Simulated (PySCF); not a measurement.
# MnNBr: doublet, from a linear start

Aim: relax MnNBr as a doublet from a linear start, check by its vibrations whether the end is a minimum, and collect its spectrum and constants.

The runs use PySCF 2.14.0; PBE0, basis Mn def2-SVP, N def2-SVP, Br def2-SVP, no relativity, density fitting.

**1. Starting geometry**

3 atoms, charge 0, spin multiplicity 2.

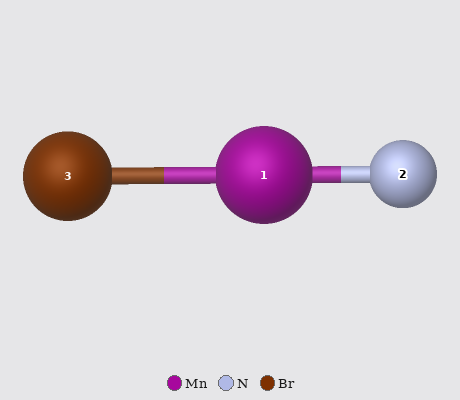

As it starts; manganese purple, nitrogen light blue, bromine brown; atoms are numbered from 1 in the order of the file.

```xyz
3
charge 0 multiplicity 2
Mn    0.0000    0.0000   -1.0873
N     0.0000    0.0000   -2.7373
Br    0.0000    0.0000    1.2427
```

**2. Relaxing the doublet from the linear start**

The steps below are one call of a driver around PySCF. For each, scf.py gives the equivalent set-up of the SCF; relaxations use the driver's own optimiser. Before each start the driver seeks the lowest SCF state from one or more starting densities and follows internal instabilities, so scf.py alone need not reach the same state.

The program finds C∞v symmetry in the start, which this walk keeps.

scf.py reads:

```python
from pyscf import gto, scf, dft
mol = gto.M(atom='''
Mn     0.000000    -0.000000    -1.087348
N      0.000000    -0.000000    -2.737348
Br     0.000000     0.000000     1.242652''',
    basis={'Mn': 'def2-SVP', 'N': 'def2-SVP', 'Br': 'def2-SVP'},
    charge=0, spin=1)
mf = dft.UKS(mol, xc='PBE0')
mf.grids.atom_grid = (50, 194)
aux = {'Mn': 'def2-universal-JKFIT', 'N': 'def2-universal-JKFIT', 'Br': 'def2-universal-JKFIT'}
mf = mf.density_fit(auxbasis=aux)
mf.kernel()
```

Steps of the walk:

```
step   energy (Eh)  change (kJ/mol)  largest symmetric gradient (Eh/bohr)
   0  -3778.755016             0.00                               0.01365
   1  -3778.755399            -1.01                               0.00837
   2  -3778.755589            -1.50                               0.00106
   3  -3778.755593            -1.51                               0.00029
   4  -3778.755593            -1.52                               0.00010
```

The walk needed 7.7 s of wall time on 4 threads, shared host.

Geometry (Å) and forces (eV/Å) at some steps:

```
step 0
Mn   0.000   0.000  -1.087   0.000   0.000  -0.511
N    0.000   0.000  -2.737   0.000   0.000   0.702
Br   0.000   0.000   1.243   0.000   0.000  -0.191
step 1
Mn   0.000   0.000  -1.090   0.000   0.000  -0.337
N    0.000   0.000  -2.724   0.000   0.000   0.430
Br   0.000   0.000   1.232   0.000   0.000  -0.093
step 2
Mn   0.000   0.000  -1.095   0.000   0.000   0.021
N    0.000   0.000  -2.704   0.000   0.000  -0.054
Br   0.000   0.000   1.217   0.000   0.000   0.033
step 3
Mn   0.000   0.000  -1.095   0.000   0.000  -0.015
N    0.000   0.000  -2.706   0.000   0.000   0.008
Br   0.000   0.000   1.219   0.000   0.000   0.007
step 4
Mn   0.000   0.000  -1.095   0.000   0.000  -0.005
N    0.000   0.000  -2.706   0.000   0.000   0.001
Br   0.000   0.000   1.219   0.000   0.000   0.004
```

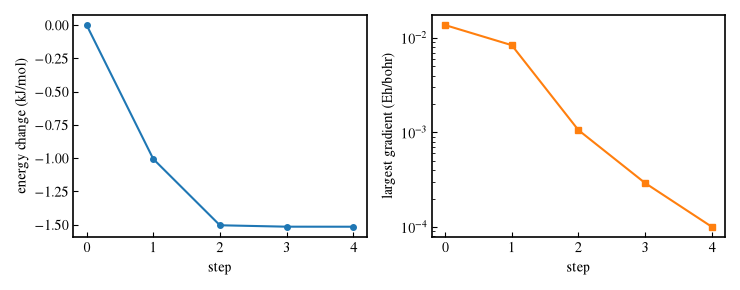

How energy and gradient fall.

After 4 steps and 1.5 kJ/mol it ends at C∞v: Mn–Br 2.314 Å, Mn–N 1.612 Å; Br–Mn–N 180.0°.

**3. Is it a minimum? Harmonic modes**

On the finer grid the gradient is checked again; gradients at displacements of ±0.01 bohr then give force constants and infrared intensities.

scf.py: that of step 2 with these lines changed.

```diff
@@ -3,3 +3,3 @@
-Mn     0.000000    -0.000000    -1.087348
-N      0.000000    -0.000000    -2.737348
-Br     0.000000     0.000000     1.242652''',
+Mn     0.000000    -0.000000    -1.082967
+N      0.000000    -0.000000    -2.694317
+Br    -0.000000     0.000000     1.232370''',
@@ -9 +9 @@
-mf.grids.atom_grid = (50, 194)
+mf.grids.atom_grid = (75, 302)
```

The driver hands on the density of the step before, so the log starts near convergence.

SCF at the final geometry:

```text
init E= -3778.75565570688
[... the frontier-level lines of each cycle are left out ...]
cycle= 1 E= -3778.75565569731  delta_E= 9.57e-09  |g|= 0.000158  |ddm|= 0.000116
cycle= 2 E= -3778.7556555029  delta_E= 1.94e-07  |g|= 0.000711  |ddm|= 0.000518
cycle= 3 E= -3778.75565570743  delta_E= -2.05e-07  |g|= 2.61e-06  |ddm|= 0.000425
cycle= 4 E= -3778.75565570742  delta_E= 7.28e-12  |g|= 1.61e-06  |ddm|= 3.91e-06
Extra cycle  E= -3778.75565570742  delta_E= 7.73e-12  |g|= 5.04e-06  |ddm|= 4.7e-06
converged SCF energy = -3778.75565570742  <S^2> = 2.6731059  2S+1 = 3.4194186
```

The whole step took 24 s.

Geometry: C∞v; Mn–Br 2.315 Å, Mn–N 1.611 Å; Br–Mn–N 180.0°.

Modes, for the most abundant isotopes:

| symmetry | ω (cm⁻¹) | IR (km/mol) | type |
| --- | --- | --- | --- |
| π | 69i | 28.3 | bend |
| σ+ | 294 | 28.1 | stretch |
| σ+ | 719 | 0.7 | stretch |

With 2 modes imaginary (up to 69i cm⁻¹) this point is a saddle.

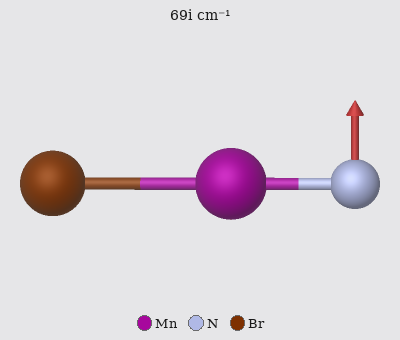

The imaginary mode, as arrows.

Constants and moments:

* Dipole moment: 1.88 D
* Highest occupied level: -6.42 eV
* Lowest empty level: -3.97 eV
* Rotational constants: 0.05895 cm⁻¹
* Zero-point energy (real modes): 6.1 kJ/mol
* Principal polarisabilities: 31.2, 31.2, 79.4 bohr³
* Atomisation energy without zero-point energy: 453 kJ/mol
* Principal traceless quadrupole moments about the centre of mass: -5.68, 2.84, 2.84 D Å
* Spin squared ⟨S²⟩: 2.673

Charges (e) and bond orders:

```json
{"atom": "Mn1", "Mulliken": "0.62", "Löwdin": "0.27", "polar tensor": "0.66", "spin (Mulliken)": "2.83", "Mayer order to Mn1": "–"}
{"atom": "N2", "Mulliken": "-0.26", "Löwdin": "-0.04", "polar tensor": "-0.08", "spin (Mulliken)": "-1.82", "Mayer order to Mn1": "1.88"}
{"atom": "Br3", "Mulliken": "-0.36", "Löwdin": "-0.24", "polar tensor": "-0.58", "spin (Mulliken)": "-0.01", "Mayer order to Mn1": "1.02"}
```

Outer orbital energies (eV). α occupied: -10.94, -10.94, -10.73, -10.73, -10.60, -8.49, -8.02, -8.02; empty: -3.97, -3.42, -3.42, 0.43. β occupied: -20.63, -11.61, -10.89, -10.89, -8.99, -8.24, -8.24, -6.42; empty: -2.25, -2.24, -1.69, -1.69.

Mulliken populations on Mn1: s 6.70, p 12.37, d 5.31, f 0.00.

**4. Following the imaginary mode**

The start is the last point, displaced along its most imaginary mode.

The program finds Cs symmetry in the start, which this walk keeps. The walk stops when the largest gradient is under 0.0003 Eh/bohr and the energy has settled too.

scf.py: that of step 3 with these lines changed.

```diff
@@ -3,3 +3,3 @@
-Mn     0.000000    -0.000000    -1.082967
-N      0.000000    -0.000000    -2.694317
-Br    -0.000000     0.000000     1.232370''',
+Mn     0.006225     0.107890    -1.083182
+N     -0.014401    -0.249585    -2.694532
+Br    -0.001778    -0.030820     1.232155''',
@@ -9 +9 @@
-mf.grids.atom_grid = (75, 302)
+mf.grids.atom_grid = (50, 194)
```

The optimiser's trace:

```
step   energy (Eh)  change (kJ/mol)  largest symmetric gradient (Eh/bohr)
   0  -3778.755334             0.00                               0.01590
   1  -3778.755846            -1.34                               0.01029
   2  -3778.756243            -2.39                               0.00338
   3  -3778.756344            -2.65                               0.00324
   4  -3778.756463            -2.96                               0.00347
   5  -3778.756602            -3.33                               0.00364
   6  -3778.756762            -3.75                               0.00372
   7  -3778.756941            -4.22                               0.00371
   8  -3778.757137            -4.73                               0.00360
   9  -3778.757347            -5.28                               0.00340
  10  -3778.757570            -5.87                               0.00313
  11  -3778.757807            -6.49                               0.00281
  12  -3778.758062            -7.16                               0.00244
  13  -3778.758336            -7.88                               0.00297
  14  -3778.758623            -8.63                               0.00359
  15  -3778.758909            -9.39                               0.00403
  16  -3778.759748           -11.59                               0.00340
  17  -3778.759835           -11.82                               0.00197
  18  -3778.759888           -11.96                               0.00057
  19  -3778.759889           -11.96                               0.00030
```

The walk took 44 s.

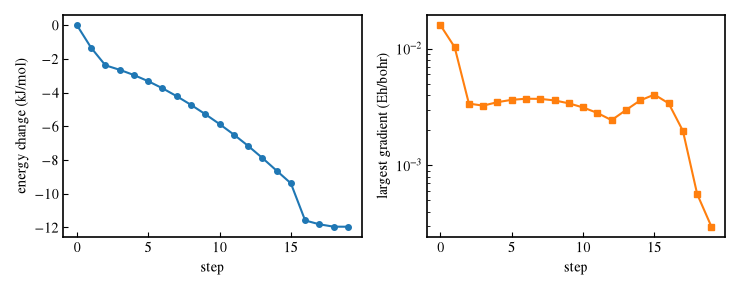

How energy and gradient fall.

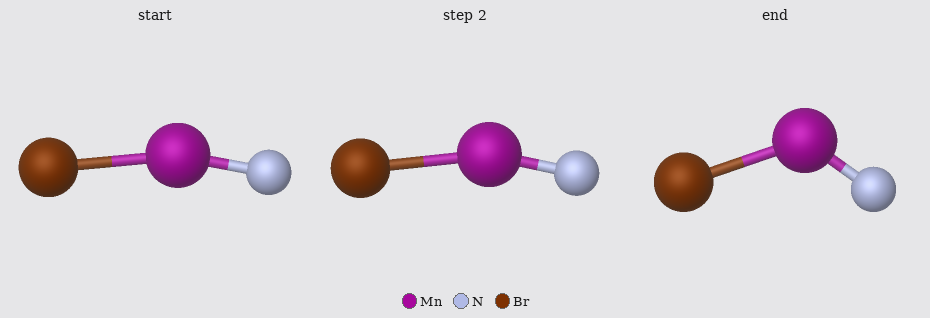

Start and end of the relaxation, with a step between.

After 19 steps and 12.0 kJ/mol it ends at Cs: Mn–Br 2.285 Å, Mn–N 1.507 Å; Br–Mn–N 125.5°.

**5. Hessian and properties**

As before: finer grid, then central differences.

scf.py: that of step 4 with these lines changed.

```diff
@@ -3,3 +3,3 @@
-Mn     0.006225     0.107890    -1.083182
-N     -0.014401    -0.249585    -2.694532
-Br    -0.001778    -0.030820     1.232155''',
+Mn     0.025352     0.439385    -1.050509
+N     -0.026827    -0.464938    -2.256045
+Br    -0.012924    -0.223993     1.135945''',
@@ -9 +9 @@
-mf.grids.atom_grid = (50, 194)
+mf.grids.atom_grid = (75, 302)
```

SCF at the final geometry:

```text
init E= -3778.75989979614
[... the frontier-level lines of each cycle are left out ...]
cycle= 1 E= -3778.75989979449  delta_E= 1.65e-09  |g|= 7.57e-05  |ddm|= 5.66e-05
cycle= 2 E= -3778.75989973881  delta_E= 5.57e-08  |g|= 0.00041  |ddm|= 0.000239
cycle= 3 E= -3778.75989979643  delta_E= -5.76e-08  |g|= 1.81e-05  |ddm|= 0.0002
cycle= 4 E= -3778.7598997966  delta_E= -1.76e-10  |g|= 3.84e-06  |ddm|= 1.88e-05
cycle= 5 E= -3778.75989979677  delta_E= -1.68e-10  |g|= 2.53e-06  |ddm|= 4.06e-05
cycle= 6 E= -3778.75989979681  delta_E= -4.23e-11  |g|= 1.59e-06  |ddm|= 2.57e-05
Extra cycle  E= -3778.75989979683  delta_E= -1.41e-11  |g|= 3.23e-06  |ddm|= 8.17e-06
converged SCF energy = -3778.75989979683  <S^2> = 1.7238175  2S+1 = 2.8098523
```

The whole step took 42 s.

Geometry: Cs; Mn–Br 2.285 Å, Mn–N 1.508 Å; Br–Mn–N 126.2°.

Modes, for the most abundant isotopes:

```tsv
symmetry	ω (cm⁻¹)	IR (km/mol)	type
a'	139	9.8	bend
a'	327	45.9	mixed
a'	725	72.6	stretch
```

No imaginary mode, so this is a minimum.

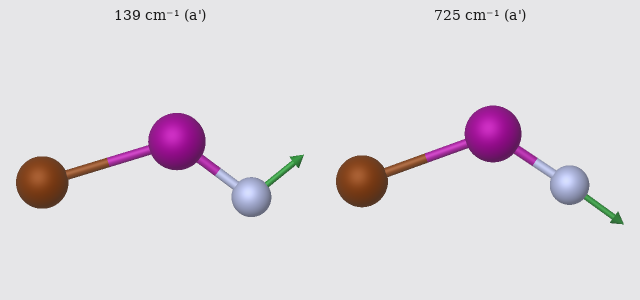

Displacements of 2 of the modes, as arrows (one member where a mode is degenerate).

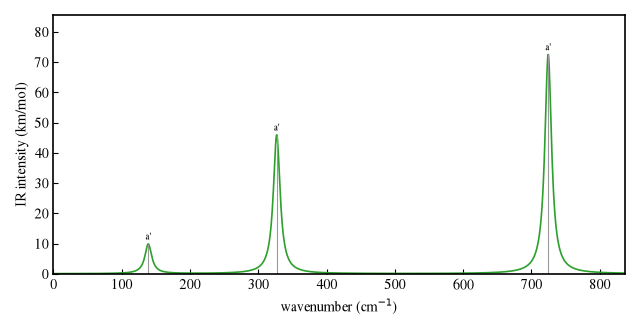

The harmonic infrared spectrum (widths in cm⁻¹). Lines are broadened to a width of 12 cm⁻¹ (Lorentzian).

Constants and moments:

| Quantity | Value |
| --- | --- |
| Dipole moment | 3.54 D |
| Highest occupied level | -6.28 eV |
| Lowest empty level | -3.41 eV |
| Rotational constants | 1.263, 0.07082, 0.06706 cm⁻¹ |
| Zero-point energy | 7.1 kJ/mol |
| Principal polarisabilities | 40.0, 42.7, 66.1 bohr³ |
| Atomisation energy without zero-point energy | 464 kJ/mol |
| Principal traceless quadrupole moments about the centre of mass | -7.98, 0.66, 7.32 D Å |
| Entropy at 298.15 K and 1 bar (electronic part: spin only) | 300.2 J/(mol K) |
| Heat capacity Cp at 298.15 K | 51.3 J/(mol K) |
| Enthalpy at 298.15 K above 0 K | 12.94 kJ/mol |
| Rotational symmetry number | 1 |
| Spin squared ⟨S²⟩ | 1.724 |

Populations by atom (charges in e):

| atom | Mulliken | Löwdin | polar tensor | spin (Mulliken) | Mayer order to Mn1 |
| --- | --- | --- | --- | --- | --- |
| Mn1 | 0.62 | 0.24 | 0.80 | 2.07 | – |
| N2 | -0.29 | -0.04 | -0.21 | -1.08 | 2.59 |
| Br3 | -0.33 | -0.20 | -0.59 | 0.01 | 1.04 |

Outer orbital energies (eV). α occupied: -10.74, -10.39, -10.21, -9.64, -9.59, -8.02, -7.79, -7.77; empty: -3.41, -2.66, -2.09, -0.15. β occupied: -20.55, -10.75, -10.30, -10.19, -9.19, -8.15, -8.05, -6.28; empty: -2.25, -1.57, -1.41, -1.17.

Mulliken populations on Mn1: s 6.47, p 12.41, d 5.50, f 0.00.

**6. All stationary points**

| spin | group | bonds | imaginary modes (cm⁻¹) | ΔE (kJ/mol) | with zero-point energy |
| --- | --- | --- | --- | --- | --- |
| broken-symmetry (Ms = 1/2) | Cs | Mn–Br 2.285 Å, Mn–N 1.508 Å | none | 0.0 | 0.0 |
| broken-symmetry (Ms = 1/2) | C∞v | Mn–Br 2.315 Å, Mn–N 1.611 Å | 69i, 69i | 11.1 | – |

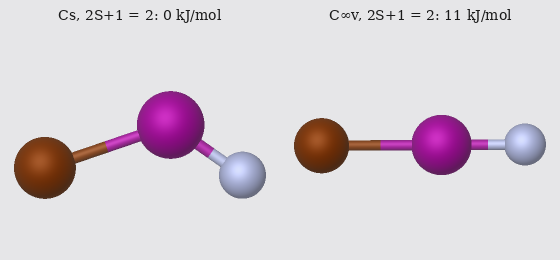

The points, lowest first (manganese purple, nitrogen light blue, bromine brown).

**7. Summary of results**

| quantity | value |
| --- | --- |
| minimum | broken-symmetry (Ms = 1/2), Cs |
| geometry | Mn–Br 2.285 Å, Mn–N 1.508 Å; Br–Mn–N 126.2° |
| wavenumbers (cm⁻¹) | 139 (a'), 327 (a'), 725 (a') |
| dipole moment | 3.54 D |
| highest occupied, lowest empty level (either spin) | -6.28, -3.41 eV |
| polar-tensor charge of Mn1 | +0.80 e |
| zero-point energy | 7.1 kJ/mol |
| entropy at 298.15 K | 300.2 J/(mol K) |
| atomisation energy (no zero-point energy) | 464 kJ/mol |
| ⟨S²⟩ | 1.724 |

What this shows: From C∞v at the start the molecule goes to a Cs minimum, after a stop at a second-order saddle point 11.1 kJ/mol higher, from which it was pushed off along an imaginary mode. The determinant is spin-contaminated (⟨S²⟩ = 1.72 against 0.75), so it is no pure spin state. The strongest infrared band lies at 725 cm⁻¹ (a', stretch). Other starts or spin states, not run here, may lie lower. The determinant is spin-contaminated (⟨S²⟩ = 1.72, pure value 0.75). Open d and f shells are described by one determinant, and the ground state may have another occupation or spin.

The search up to here needed 2.4 min of wall time on 4 threads, shared host.
